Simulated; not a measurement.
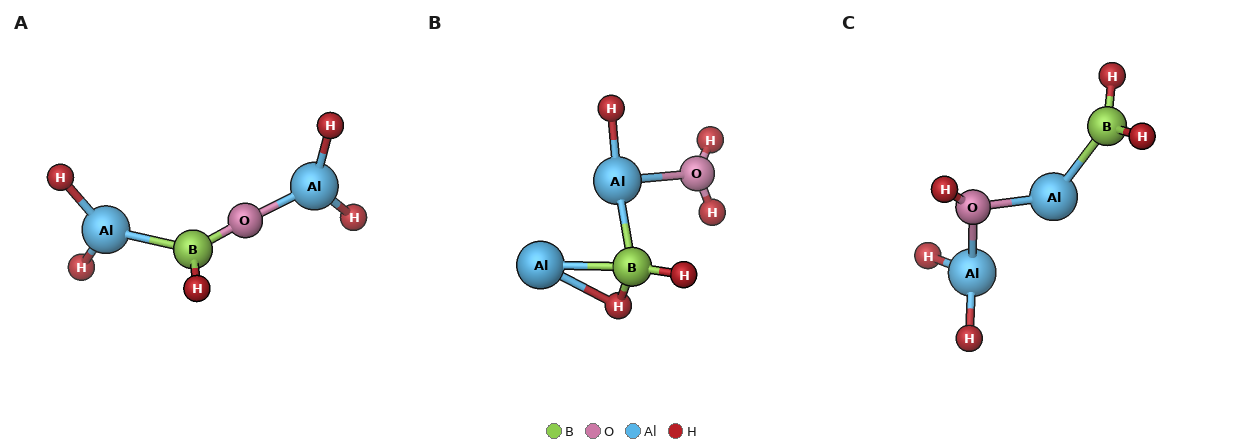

3 stationary structures of one formula. Geometries: PBE-D4/def2-SVP. Electronic energies: PBE-D4/def2-SVP, without zero-point energy. No frequency run is at hand to confirm each as a minimum. Each is one conformer, not always the lowest.

Which structure is the most stable?

A is lowest; C lies 28.6 kcal/mol above it, B lies 45.7 kcal/mol above it.

Timing: 3 timed runs behind this (inputs of 9 atoms) took 18 to 90 s of wall time each, on 2 threads of Arm Neoverse V1. The hosts were shared, so the times are rough. The program was a development build.
